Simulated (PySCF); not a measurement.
**C$_{6}$H$_{12}$F$_{4}$Ge$_{4}$: density, localisation and related maps**

Input file:

```
{"job": {"kind": "uv", "xc": "B3LYP", "basis": "def2-SVPD", "ip": false, "nstates": 15}, "charge": 0, "multiplicity": 1}
Ge     0.257902    -0.709196     1.782750
F      0.503369    -1.350311     3.392222
C     -0.507511    -2.099628     0.653603
Ge    -0.764473    -1.377756    -1.137175
F     -1.447632    -2.620323    -2.162410
C      0.948738    -0.811079    -1.873577
Ge     1.699188     0.573997    -0.727513
F      3.230663     1.101272    -1.389947
C      1.977057    -0.139193     1.063907
C      0.492687     2.102102    -0.650530
Ge    -1.215912     1.515611     0.075270
F     -2.315049     2.875395     0.147175
C     -0.960271     0.808423     1.873518
C     -1.983355     0.140157    -1.071743
H     -1.471831    -2.430521     1.069547
H      0.168015    -2.968295     0.615223
H      0.807808    -0.420966    -2.893497
H      1.637807    -1.668551    -1.924636
H      2.669647    -0.994315     1.025371
H      2.418077     0.632539     1.714149
H      0.351908     2.518334    -1.660091
H      0.926376     2.886825    -0.010694
H     -0.541830     1.588230     2.528603
H     -1.927869     0.488652     2.291153
H     -2.960896    -0.175973    -0.674394
H     -2.134003     0.540501    -2.086336
```

Run with:

```sh
OMP_NUM_THREADS=2 python probes_run.py task.json out
```

Geometry: PBE0-D3(BJ)/def2-SVP.

All numbers below come from PySCF, B3LYP/def2-SVPD, SCF density, gas phase.

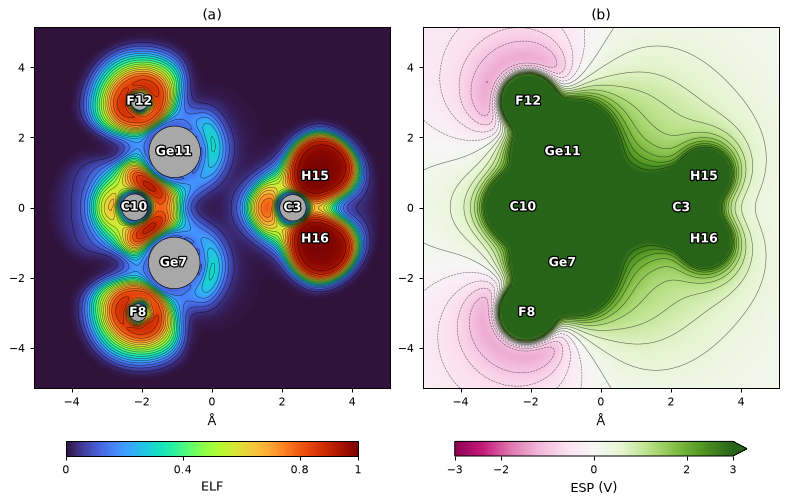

Figure 1. (a) ELF; (b) electrostatic potential on the plane of atoms Ge7, C10 and Ge11. Grey discs cover the atomic cores in the ELF map.

What does the map show?

Answer. The plane passes through C, Ge, F and H nuclei. Ge–F (1.75 Å): the ELF peaks at about 0.85 in the valence shell of F, 0.5 Å from its nucleus, and is about 0.20 at the midpoint. C–Ge (1.95 Å): the ELF peaks at about 0.90 in the valence shell of C, 0.7 Å from its nucleus, and is about 0.70 at the midpoint. C–H (1.10 Å): the ELF climbs to about 1 towards the hydrogen, as it does in any bond to H (a covalent bond by its length). The ELF also peaks beside F8 and F12, away from the bonds: lone-pair regions. In this plane, outside the dense part of the molecule, the potential is most negative (−1.3 V) near F8 and F12.

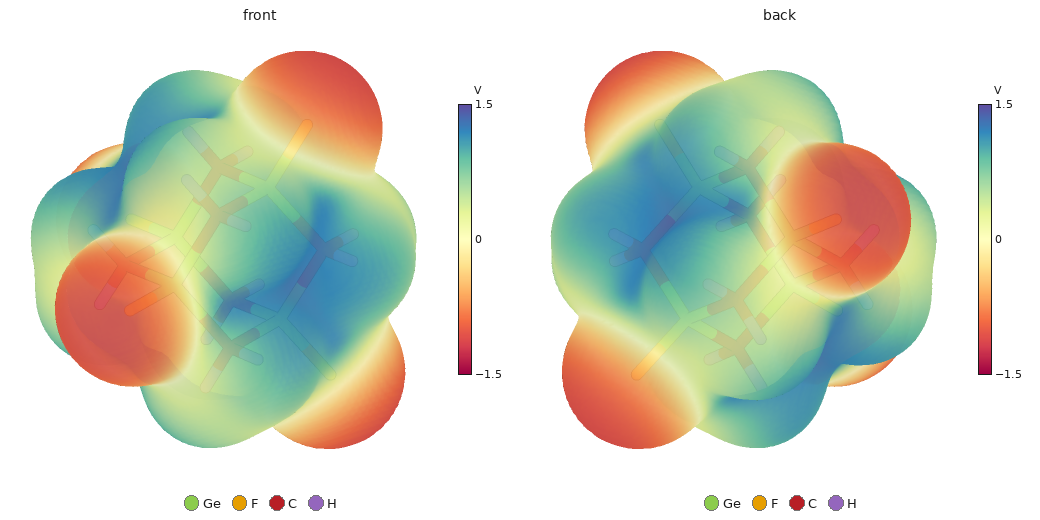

Figure 2. The molecular electrostatic potential painted on the density surface at 0.001 e/bohr³, seen from the front and from behind; red is negative and blue positive.

Where is the surface potential most negative and most positive?

Answer. The most negative region (about −1.1 V) lies over F2, F5, F8 and F12, the most positive (about +1.3 V) over the C, Ge and H atoms.

Timing: the TDDFT B3LYP/def2-SVPD run behind this (26 atoms in its input) needed 6.6 min of wall time on 2 threads of Intel Xeon Platinum 8259CL, with a peak memory of 4.3 GiB. The host was shared with other jobs, which can slow a run.
